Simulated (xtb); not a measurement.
Property calculation, with input and output: CH₄AlClS

The run: property calculation of CH₄AlClS, SMILES [CH3][Al]([SH])[Cl]. Method and program: GFN2-xTB, ALPB solvent hexane (xtb 6.7.1 later snapshot).

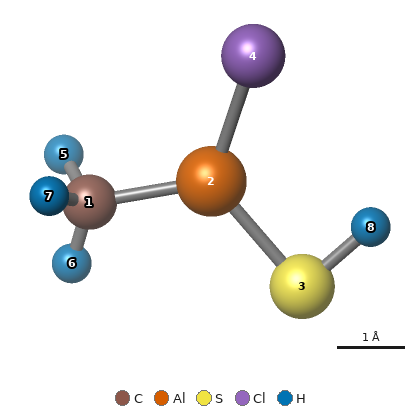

Fig. 1: The structure as given in the input (ball-and-stick view, seen at a tilt; atoms are numbered from 1 in the order of the input). Sticks mark near contacts.

Input (mol.json)
```
{
 "schema_name": "qcschema_molecule",
 "schema_version": 2,
 "symbols": [
  "C",
  "Al",
  "S",
  "Cl",
  "H",
  "H",
  "H",
  "H"
 ],
 "geometry": [
  -0.5007453,
  2.32726764,
  -0.5419281,
  0.06937563,
  -1.14844515,
  -0.06435651,
  1.89987962,
  -2.44459885,
  3.24000347,
  -0.70653647,
  -3.64089564,
  -3.09191886,
  -2.69187896,
  2.59606607,
  -0.84100182,
  -0.36366079,
  3.48914118,
  1.14966591,
  0.42589892,
  3.25221677,
  -1.94158021,
  1.72485697,
  -4.91424979,
  2.29667298
 ],
 "molecular_charge": 0,
 "molecular_multiplicity": 1
}
```

Hardware: 1 thread of Arm Neoverse V2, 24 GiB of memory available, shared host.

Launch command:
```bash
xtb mol.json --lmo --dipole --alpb hexane bar1M > xtb.out
```

The program's output
```
* xtb version 6.7.1
########################################################################
[ERROR] Program stopped due to fatal error
-2- reading geometry input 'mol.json' failed
-1- JSON support not enabled
########################################################################
```

Standard error
```
ERROR STOP
Error termination. Backtrace:
abnormal termination of xtb
```

What the run reported

```tsv
quantity	value
outcome	refused by the program
```

Diagnosis

The program refused the input.

The xtb run behind this (8 atoms in its input) lasted 0.02 s of wall time on one thread of Arm Neoverse V2. The machine was shared with other jobs.
